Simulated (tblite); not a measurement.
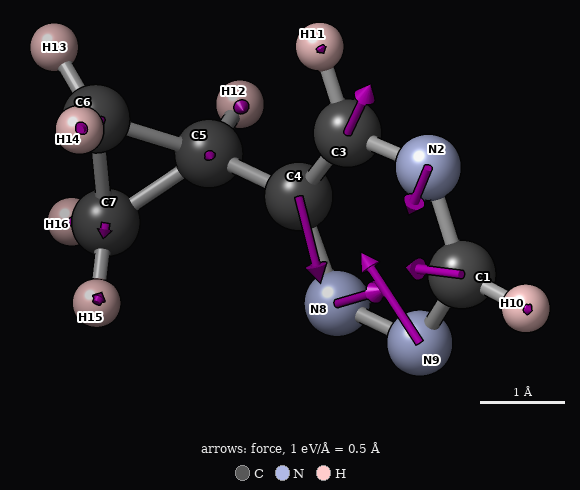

Starting geometry of C$_{6}$H$_{7}$N$_{3}$ with the computed forces as purple arrows. Style: ball-and-stick. Shown at a tilt.

Computed with tblite, GFN2-xTB geometry optimisation, gas phase. 

### Is this structure relaxed? If not, where do the atoms go?

It isn't relaxed: the largest force vector, on N9, is 2.66 eV/Å. The final displacements have little in common with the starting forces (cosine between the two patterns 0.12). The energy falls by 0.440 eV in 98 geometry steps. The largest move after the best rigid fit is that of H11, 1.57 Å. By element the largest moves are H 1.57 Å, N 1.21 Å, C 0.78 Å. Near-neighbour distances that change, for instance: N8–N9 1.366 → 1.300 Å, C4–C5 1.502 → 1.465 Å, C1–N9 1.349 → 1.315 Å, C4–N8 1.363 → 1.331 Å. Bond angles that change, for instance: N2–C3–C4 125.9° → 120.8°, C4–C3–H11 119.1° → 122.2°, C7–C5–H12 115.2° → 117.9°. Among other motions, torsion angles change about C4–C5 by about 80°.

Timing: the GFN2-xTB geometry optimisation behind this (16 atoms in its input) took 0.48 s of wall time on one thread of Arm Neoverse V2, with a peak memory of 0.18 GiB. The host was shared with other jobs, which can slow a run.
